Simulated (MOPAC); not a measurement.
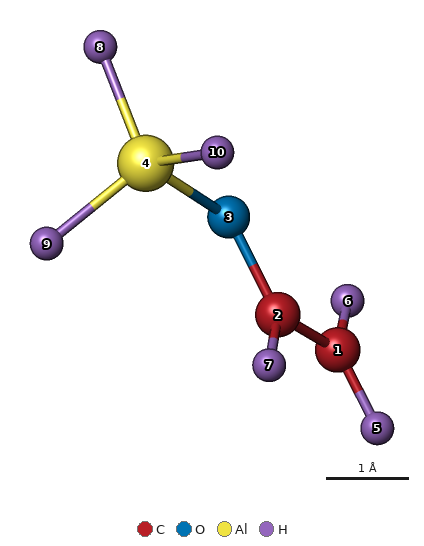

The structure (ball-and-stick view, seen at an oblique angle; atoms are numbered from 1 in the order of the input). Sticks mark near contacts. Bond lengths as drawn: Al–H 1.60 Å, Al–O 1.82 Å, C–C 1.33 Å, C–H 1.09 Å and C–O 1.35 Å.

## C2H6AlO (charge −1): excited-state calculation (part 1 of 2)

C2H6AlO, charge −1, SMILES C=C[O][AlH3-], computed with PM6, closed shell, COSMO solvent water (MOPAC 23.2.5).

## The input (job.mop)
```
C.I.=(7,2) CISD CHARGE=-1 MECI 1SCF EPS=78.4 ROOT=2 SINGLET N**2=1.776 PM6 AUX(PRECISION=6) T=10M THREADS=1


C    0.000000  1    0.000000  1    0.000000  1     0   0   0
C    1.332140  1    0.000000  1    0.000000  1     1   0   0
O    1.350386  1  119.929844  1    0.000000  1     2   1   0
Al   1.818879  1  122.557779  1  179.988463  1     3   2   1
H    1.085204  1  120.151861  1  179.998709  1     1   2   3
H    1.085652  1  120.583733  1  359.997526  1     1   2   3
H    1.087426  1  119.267388  1  180.000485  1     2   1   3
H    1.596890  1  109.449027  1  179.988066  1     4   3   2
H    1.596988  1  109.403037  1  300.044334  1     4   3   2
H    1.596965  1  109.405479  1   59.941237  1     4   3   2
```

Machine: 1 thread of Intel Xeon @ 2.90GHz (Ice Lake), 192 GiB of memory available, shared host.

Launched with:
```bash
obabel -:"C=C[O][AlH3-]" --gen3d -omopin -xk "C.I.=(7,2) CISD CHARGE=-1 MECI 1SCF EPS=78.4 ROOT=2 SINGLET N**2=1.776 PM6 AUX(PRECISION=6) T=10M THREADS=1" -O job.mop
mopac job.mop
```

## Log
```
MOPAC v23.2.5
PM6 CALCULATION RESULTS

 *  PM6        - The PM6 Hamiltonian to be used
 *  CISD       - C.I. USES 1 AND 2 ELECTRON EXCITATIONS
 *  SINGLET    - SPIN STATE DEFINED AS A SINGLET
 *
 *
 *
 *                 CHARGE ON SYSTEM = -1
 *
 *
 *
 *  C.I.=(N,M) - 2 DOUBLY FILLED LEVELS USED IN A C.I. INVOLVING 7 M.O.'S
 *  ROOT       - IN A C.I. CALCULATION, ROOT "2" TO BE OPTIMIZED.
 *  EPS=78.4   - USE COSMO IMPLICIT SOLVATION MODEL
 *  N**2=1.776 - USED IN COSMO-CI
 *  1SCF       - DO 1 SCF AND THEN STOP
 *  THREADS=1  - MULTI-THREADING NOT USED
 *  AUX        - OUTPUT AUXILIARY INFORMATION
 *  MECI       - M.E.C.I. WORKING TO BE PRINTED
C.I.=(7,2) CISD CHARGE=-1 MECI 1SCF EPS=78.4 ROOT=2 SINGLET N**2=1.776 PM6 AUX(PRECISION=6) T=10M THREADS=1

  ATOM    CHEMICAL      BOND LENGTH      BOND ANGLE     TWIST ANGLE
 NUMBER    SYMBOL       (ANGSTROMS)      (DEGREES)       (DEGREES)
   (I)                     NA:I           NB:NA:I       NC:NB:NA:I       NA    NB    NC
     1       C          0.00000000  *    0.0000000  *    0.0000000  *     0     0     0
     2       C          1.33214000  *    0.0000000  *    0.0000000  *     1     0     0
     3       O          1.35038600  *  119.9298440  *    0.0000000  *     2     1     0
     4      Al          1.81887900  *  122.5577790  *  179.9884630  *     3     2     1
     5       H          1.08520400  *  120.1518610  *  179.9987090  *     1     2     3
     6       H          1.08565200  *  120.5837330  *   -0.0024740  *     1     2     3
     7       H          1.08742600  *  119.2673880  * -179.9995150  *     2     1     3
     8       H          1.59689000  *  109.4490270  *  179.9880660  *     4     3     2
     9       H          1.59698800  *  109.4030370  *  -59.9556660  *     4     3     2
    10       H          1.59696500  *  109.4054790  *   59.9412370  *     4     3     2

          CARTESIAN COORDINATES

    NO.       ATOM           X           Y           Z

     1         C          0.0000      0.0000      0.0000
     2         C          1.3321      0.0000      0.0000
     3         O          2.0059      1.1703      0.0000
     4        Al          3.8229      1.2537      0.0003
     5         H         -0.5451     -0.9384     -0.0000
     6         H         -0.5524      0.9346      0.0000
     7         H          1.8638     -0.9486     -0.0000
     8         H          4.2850      2.7823     -0.0001
     9         H          4.3872      0.5248      1.3044
    10         H          4.3877      0.5242     -1.3032

           Empirical Formula: C2 H6 O Al  =    10 atoms

      MOLECULAR POINT GROUP   :   Cs

 SINGLET STATE CALCULATION

      RHF CALCULATION, NO. OF DOUBLY OCCUPIED LEVELS = 12

 -------------------------------------------------------------------------------
 C.I.=(7,2) CISD CHARGE=-1 MECI 1SCF EPS=78.4 ROOT=2 SINGLET N**2=1.776 PM6 AUX(PRECISION=6) T=10M THREADS=1

     1SCF WAS SPECIFIED, SO BFGS WAS NOT USED
     SCF FIELD WAS ACHIEVED

                              PM6 CALCULATION

          FINAL HEAT OF FORMATION =         46.74873 KCAL/MOL =     195.59669 KJ/MOL
          VAN DER WAALS AREA      =        123.37 SQUARE ANGSTROMS

          DIELECTRIC ENERGY       =         -2.68434 EV
          COSMO AREA              =        123.37 SQUARE ANGSTROMS
          COSMO VOLUME            =        109.50 CUBIC ANGSTROMS

          IONIZATION POTENTIAL    =          9.158946 EV          STATE:   1 SINGLET A"
          HOMO LUMO ENERGIES (EV) =         -9.159  1.447
          NO. OF FILLED LEVELS    =         12
          MOLECULAR WEIGHT        =         73.0503         POINT GROUP:  Cs

          MOLECULAR DIMENSIONS (Angstroms)

            Atom       Atom       Distance
            H     8    H     5     6.09694
            H     6    H    10     3.58505
            H     6    H     9     2.42891

          SCF CALCULATIONS        =          2

          WALL-CLOCK TIME         =      0.031 SECONDS
          COMPUTATION TIME        =      0.031 SECONDS

  ATOM    CHEMICAL      BOND LENGTH      BOND ANGLE     TWIST ANGLE
 NUMBER    SYMBOL       (ANGSTROMS)      (DEGREES)       (DEGREES)
   (I)                     NA:I           NB:NA:I       NC:NB:NA:I       NA    NB    NC
     1       C          0.00000000  *    0.0000000  *    0.0000000  *     0     0     0
     2       C          1.33214000  *    0.0000000  *    0.0000000  *     1     0     0
     3       O          1.35038600  *  119.9298440  *    0.0000000  *     2     1     0
     4      Al          1.81887900  *  122.5577790  *  179.9884630  *     3     2     1
     5       H          1.08520400  *  120.1518610  *  179.9987090  *     1     2     3
     6       H          1.08565200  *  120.5837330  *   -0.0024740  *     1     2     3
     7       H          1.08742600  *  119.2673880  * -179.9995150  *     2     1     3
     8       H          1.59689000  *  109.4490270  *  179.9880660  *     4     3     2
     9       H          1.59698800  *  109.4030370  *  -59.9556660  *     4     3     2
    10       H          1.59696500  *  109.4054790  *   59.9412370  *     4     3     2

                             CARTESIAN COORDINATES

   1    C        0.000000000     0.000000000     0.000000000
   2    C        1.332140000     0.000000000     0.000000000
   3    O        2.005900535     1.170294446     0.000000000
   4   Al        3.822866655     1.253690134     0.000308691
   5    H       -0.545091045    -0.938372780    -0.000021144
   6    H       -0.552376502     0.934623167     0.000040357
   7    H        1.863767350    -0.948613550    -0.000008030
   8    H        4.284981437     2.782253986    -0.000077869
   9    H        4.387196270     0.524786684     1.304380206
  10    H        4.387721839     0.524221478    -1.303190949

           Empirical Formula: C2 H6 O Al  =    10 atoms

      MOLECULAR POINT GROUP   :   Cs

                  EIGENVALUES
 -29.18503 -25.83776 -19.92975 -17.76516 -14.95648 -14.57092 -13.82911 -13.06247
 -11.45751 -10.76382 -10.61842  -9.15895   1.44660   2.35818   4.92061   5.39269
   5.58719   5.66112   5.66879   5.84271   6.60893   6.92294 120.79365 120.91821
 121.25801 121.41142 121.42532

              NET ATOMIC CHARGES AND DIPOLE CONTRIBUTIONS

  ATOM NO.   TYPE          CHARGE      No. of ELECS.   s-Pop       p-Pop       d-Pop
    1          C          -0.484504        4.4845     1.11884     3.36566
    2          C           0.000442        3.9996     1.14128     2.85828
    3          O          -0.442876        6.4429     1.86447     4.57841
    4         Al          -0.102537        3.1025     1.01817     2.05233     0.03204
    5          H           0.164496        0.8355     0.83550
    6          H           0.174957        0.8250     0.82504
    7          H           0.112118        0.8879     0.88788
    8          H          -0.154253        1.1543     1.15425
    9          H          -0.134168        1.1342     1.13417
   10          H          -0.133675        1.1337     1.13367
 DIPOLE           X         Y         Z       TOTAL
 POINT-CHG.    -3.997    -2.664    -0.003     4.803
 HYBRID        -0.310    -0.081     0.001     0.320
 SUM           -4.307    -2.745    -0.003     5.107

          ATOMIC ORBITAL ELECTRON POPULATIONS

     Atom    s        px        py        pz      x^2-y^2     xz        z^2       yz        xy
    1  C   1.11884   1.06880   1.16936   1.12750
    2  C   1.14128   0.96765   0.97111   0.91952
    3  O   1.86447   1.52880   1.54654   1.50306
    4 Al   1.01817   0.53779   0.76027   0.75427   0.00952   0.00499   0.00689   0.00473   0.00591
    5  H   0.83550
    6  H   0.82504
    7  H   0.88788
    8  H   1.15425
    9  H   1.13417
   10  H   1.13367

          MULTI-ELECTRON CONFIGURATION INTERACTION CALCULATION

          COMPONENT OF SPIN  =  0.0

           NO OF CONFIGURATIONS CONSIDERED = 141

 CONFIGURATIONS CONSIDERED IN C.I.
 M.O. NUMBER :        11  12  13  14  15  16  17
          ENERGY

              1        1   1   0   0   0   0   0
         -0.0000       1   1   0   0   0   0   0

              2        1   1   0   0   0   0   0
          3.8193       1   0   1   0   0   0   0

              3        1   1   0   0   0   0   0
          5.3781       1   0   0   1   0   0   0

              4        1   1   0   0   0   0   0
          7.8755       1   0   0   0   1   0   0

              5        1   1   0   0   0   0   0
         10.5795       1   0   0   0   0   1   0

              6        1   1   0   0   0   0   0
          8.0422       1   0   0   0   0   0   1

              7        1   1   0   0   0   0   0
          7.7738       0   1   1   0   0   0   0

              8        1   1   0   0   0   0   0
          7.3365       0   1   0   1   0   0   0

              9        1   1   0   0   0   0   0
         10.1412       0   1   0   0   1   0   0

             10        1   1   0   0   0   0   0
          9.6962       0   1   0   0   0   1   0

             11        1   1   0   0   0   0   0
         11.6552       0   1   0   0   0   0   1

             12        1   1   0   0   0   0   0
         11.4278       0   0   1   1   0   0   0

             13        1   1   0   0   0   0   0
         14.5565       0   0   1   0   1   0   0

             14        1   1   0   0   0   0   0
         13.3829       0   0   1   0   0   1   0

             15        1   1   0   0   0   0   0
         16.2695       0   0   1   0   0   0   1

             16        1   1   0   0   0   0   0
         14.4847       0   0   0   1   1   0   0

             17        1   1   0   0   0   0   0
         15.1984       0   0   0   1   0   1   0

             18        1   1   0   0   0   0   0
         15.0682       0   0   0   1   0   0   1

             19        1   1   0   0   0   0   0
         17.6698       0   0   0   0   1   1   0

             20        1   1   0   0   0   0   0
         18.0964       0   0   0   0   1   0   1

             21        1   1   0   0   0   0   0
         17.6765       0   0   0   0   0   1   1

             22        1   0   1   0   0   0   0
          3.8193       1   1   0   0   0   0   0

             23        1   0   1   0   0   0   0
          8.5892       1   0   1   0   0   0   0

             24        1   0   1   0   0   0   0
          9.2239       1   0   0   1   0   0   0

             25        1   0   1   0   0   0   0
         12.1048       1   0   0   0   1   0   0

             26        1   0   1   0   0   0   0
         14.0371       1   0   0   0   0   1   0

             27        1   0   1   0   0   0   0
         12.6032       1   0   0   0   0   0   1

             28        1   0   1   0   0   0   0
         12.8580       0   1   1   0   0   0   0

             29        1   0   1   0   0   0   0
         11.4967       0   1   0   1   0   0   0

             30        1   0   1   0   0   0   0
         14.6849       0   1   0   0   1   0   0

             31        1   0   1   0   0   0   0
         13.4681       0   1   0   0   0   1   0

             32        1   0   1   0   0   0   0
         16.5305       0   1   0   0   0   0   1

             33        1   0   0   1   0   0   0
          5.3781       1   1   0   0   0   0   0

             34        1   0   0   1   0   0   0
          9.2239       1   0   1   0   0   0   0

             35        1   0   0   1   0   0   0
         13.7438       1   0   0   1   0   0   0

             36        1   0   0   1   0   0   0
         15.6944       1   0   0   0   1   0   0

             37        1   0   0   1   0   0   0
         18.8635       1   0   0   0   0   1   0

             38        1   0   0   1   0   0   0
         14.3099       1   0   0   0   0   0   1

             39        1   0   0   1   0   0   0
         10.4665       0   1   1   0   0   0   0

             40        1   0   0   1   0   0   0
         12.9904       0   1   0   1   0   0   0

             41        1   0   0   1   0   0   0
         15.2483       0   1   0   0   1   0   0

             42        1   0   0   1   0   0   0
         15.2683       0   1   0   0   0   1   0

             43        1   0   0   1   0   0   0
         15.2110       0   1   0   0   0   0   1

             44        1   0   0   0   1   0   0
          7.8755       1   1   0   0   0   0   0

             45        1   0   0   0   1   0   0
         12.1048       1   0   1   0   0   0   0

             46        1   0   0   0   1   0   0
         15.6944       1   0   0   1   0   0   0

             47        1   0   0   0   1   0   0
         18.5155       1   0   0   0   1   0   0

             48        1   0   0   0   1   0   0
         21.0976       1   0   0   0   0   1   0

             49        1   0   0   0   1   0   0
         17.2690       1   0   0   0   0   0   1

             50        1   0   0   0   1   0   0
         13.5788       0   1   1   0   0   0   0

             51        1   0   0   0   1   0   0
         15.1724       0   1   0   1   0   0   0

             52        1   0   0   0   1   0   0
         18.3006       0   1   0   0   1   0   0

             53        1   0   0   0   1   0   0
         17.7337       0   1   0   0   0   1   0

             54        1   0   0   0   1   0   0
         18.4015       0   1   0   0   0   0   1

             55        1   0   0   0   0   1   0
         10.5795       1   1   0   0   0   0   0

             56        1   0   0   0   0   1   0
         14.0371       1   0   1   0   0   0   0

             57        1   0   0   0   0   1   0
         18.8635       1   0   0   1   0   0   0

             58        1   0   0   0   0   1   0
         21.0976       1   0   0   0   1   0   0

             59        1   0   0   0   0   1   0
         28.3083       1   0   0   0   0   1   0

             60        1   0   0   0   0   1   0
         19.9254       1   0   0   0   0   0   1

             61        1   0   0   0   0   1   0
         11.7172       0   1   1   0   0   0   0

             62        1   0   0   0   0   1   0
         14.5476       0   1   0   1   0   0   0

             63        1   0   0   0   0   1   0
         17.0889       0   1   0   0   1   0   0

             64        1   0   0   0   0   1   0
         21.1506       0   1   0   0   0   1   0

             65        1   0   0   0   0   1   0
         17.2640       0   1   0   0   0   0   1

             66        1   0   0   0   0   0   1
          8.0422       1   1   0   0   0   0   0

             67        1   0   0   0   0   0   1
         12.6032       1   0   1   0   0   0   0

             68        1   0   0   0   0   0   1
         14.3099       1   0   0   1   0   0   0

             69        1   0   0   0   0   0   1
         17.2690       1   0   0   0   1   0   0

             70        1   0   0   0   0   0   1
         19.9254       1   0   0   0   0   1   0

             71        1   0   0   0   0   0   1
         17.8353       1   0   0   0   0   0   1

             72        1   0   0   0   0   0   1
         15.3715       0   1   1   0   0   0   0

             73        1   0   0   0   0   0   1
         15.0821       0   1   0   1   0   0   0

             74        1   0   0   0   0   0   1
         18.3485       0   1   0   0   1   0   0

             75        1   0   0   0   0   0   1
         17.8557       0   1   0   0   0   1   0

             76        1   0   0   0   0   0   1
         20.2620       0   1   0   0   0   0   1

             77        0   1   1   0   0   0   0
          7.7738       1   1   0   0   0   0   0

             78        0   1   1   0   0   0   0
         12.8580       1   0   1   0   0   0   0

             79        0   1   1   0   0   0   0
         10.4665       1   0   0   1   0   0   0

             80        0   1   1   0   0   0   0
         13.5788       1   0   0   0   1   0   0

             81        0   1   1   0   0   0   0
         11.7172       1   0   0   0   0   1   0

             82        0   1   1   0   0   0   0
         15.3715       1   0   0   0   0   0   1

             83        0   1   1   0   0   0   0
         22.8651       0   1   1   0   0   0   0

             84        0   1   1   0   0   0   0
         18.4776       0   1   0   1   0   0   0
```
